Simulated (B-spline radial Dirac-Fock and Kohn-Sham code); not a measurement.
Neutral europium, N5 (4d5/2) edge at 127.7 eV. Method: the first Born approximation on oscillator strengths in a Dirac–Hartree–Slater potential with a Latter tail, continuum alone (no white lines or fine structure) (computed with a B-spline radial atomic code).

What should this plot look like? Energy-differential cross section of an inner-shell edge in electron energy loss, for the beam voltage and collection angle in the key.

The spectrum shows a delayed maximum about 10 eV above the edge: 200 b/eV just above threshold, 290 b/eV at most and 35 b/eV 300 eV higher, for 200 kV, 20 mrad. Integrated over the first 100 eV that is 13500 b. For 60 kV, 5 mrad the peak is 240 b/eV. For 100 kV, 5 mrad the peak is 210 b/eV.

The result:

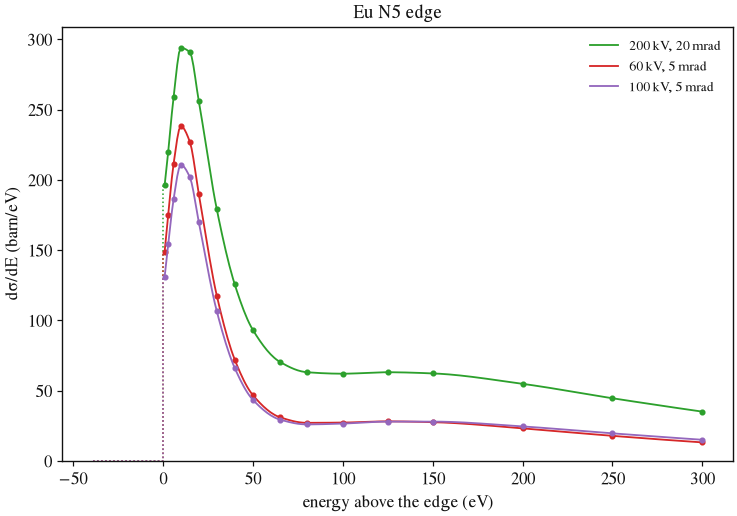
